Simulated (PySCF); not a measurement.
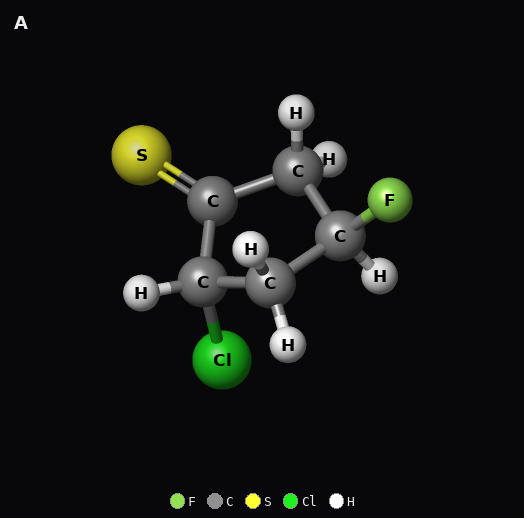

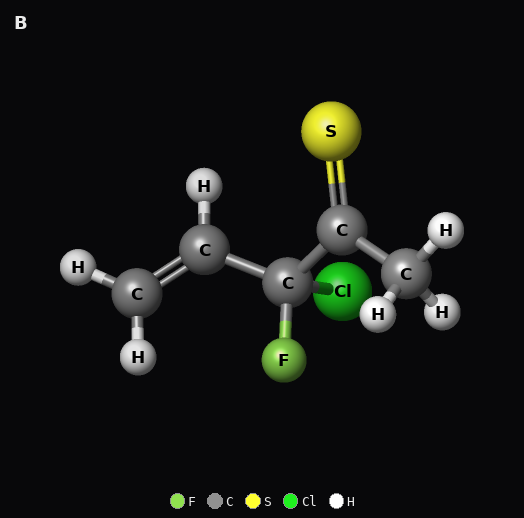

2 stationary structures of one formula. Geometries: GFN2-xTB. Electronic energies: PBE0/pcSseg-1 (PySCF 2.14.0), without zero-point energy. No frequency run is at hand to confirm each as a minimum. Each is one conformer, not always the lowest.

> Are they conformers, stereoisomers or constitutional isomers?

They are constitutional isomers of C5H6ClFS: A `F[C@@H]1CC(=S)[C@@H](Cl)C1`, B `C=C[C@@](F)(Cl)C(C)=S`.

> Rank them by energy, lowest first.

A is lowest; B lies 88.7 kJ/mol above it.

Time and hardware: of two timed runs behind this (PBE0/pcSseg-1 NMR shielding), the shorter took 45 s of wall time and the longer 55 s, on one thread of Intel Xeon at 2.7 GHz. Shared hosts.
